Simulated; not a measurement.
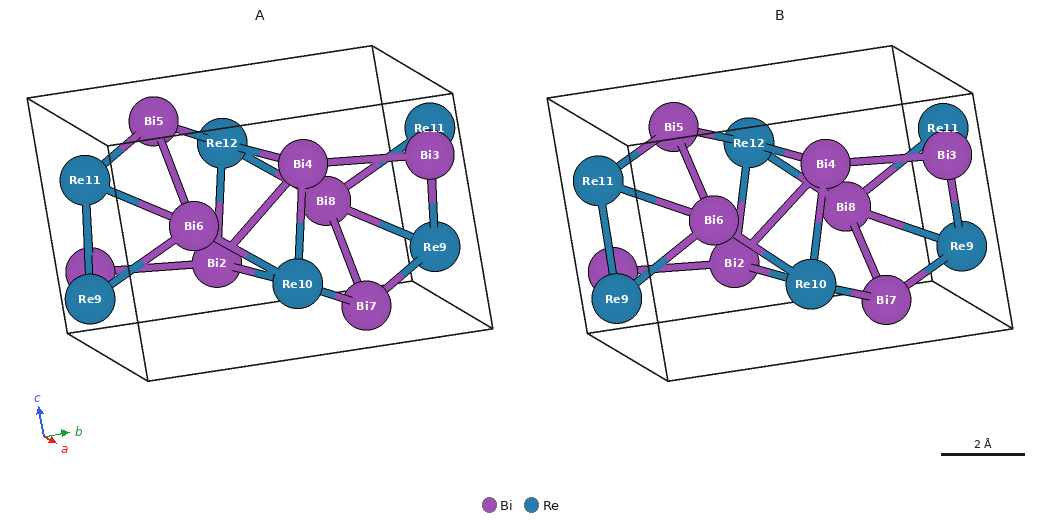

Two geometries of a crystal of ReBi$_{2}$ (a generated structure, set up in Fddd), drawn at one scale. One is the start of a relaxation, the other its converged end. Style: ball-and-stick. Shown: the cell of the calculation, slightly off an axis.

Computed with DFT, PAW plane waves, PBE. (plane-wave cutoff 420 eV; k-point mesh 4 × 4 × 4; occupations fermi dirac; smearing width 0.1 eV; no spin polarisation; atoms relaxed in a fixed cell; at most 40 steps)

> Which one is relaxed?

Structure A is the relaxed one. The start is a swapped structure. The largest moves, 0.17 Å, are those of Re atoms. By element the largest moves are Re 0.17 Å, Bi 0.14 Å. The lattice vectors keep their values. Some distances before and after: Bi–Bi 3.501 → 3.220 Å, Bi–Bi 3.379 → 3.530 Å, Bi–Bi 3.106 → 3.236 Å, Bi–Re 2.970 → 2.876 Å. The space group stays Fddd (No. 70). Over 7 accepted moves (10 points after the start) the energy falls by 15.8 meV per atom. The largest force component goes from 0.58 to 0.0089 eV/Å. The line search rejected the trial steps at points 1, 7 of the run. 1 step only repeated the SCF at the same geometry.

Run time: the run behind this (12 atoms in its input) took 8.1 min on 2 threads of Arm Neoverse N1, with a peak memory of 0.94 GiB. The command was `dft run input.yaml --threads 2 --pin off --max-ram 2560MiB --backend cpu --events-out ev --progress --plain --runs-dir out`. The host was shared with other jobs. The program was a development build.
